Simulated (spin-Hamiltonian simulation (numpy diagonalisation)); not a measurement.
# Powder EPR of a boron centre at 9.4 GHz

This powder spectrum is simulated, not measured: a spin Hamiltonian for a spin-1/2 centre with a boron nucleus with chosen parameters was diagonalised for many field directions at 9.4 GHz.

Parameters: spin S = 1/2; g = 2.0038; A⊥(¹¹B) = 312 MHz and A∥(¹¹B) = 353 MHz; line width 0.23 mT from peak to peak.

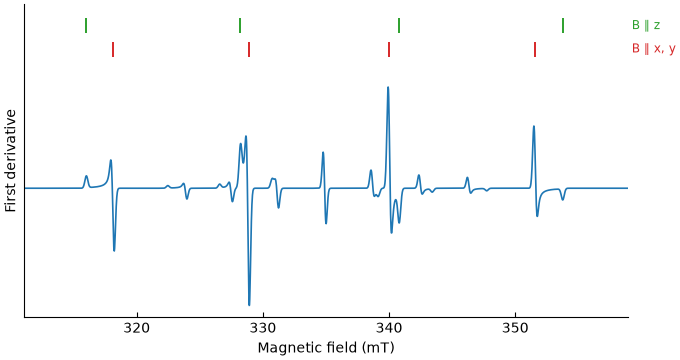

The marks above the curve show where single crystallites absorb with the field along the named axis, the nucleus included. The ¹¹B nucleus (spin 3/2) splits the signal into four. The widest comb belongs to crystallites whose z axis lies along the field: 316.0 to 353.8 mT in steps of 12.59 mT on average, which is |A| = 353 MHz at g = 2.004. A fifth of natural boron is ¹⁰B, whose spin of 3 adds seven lines of its own.
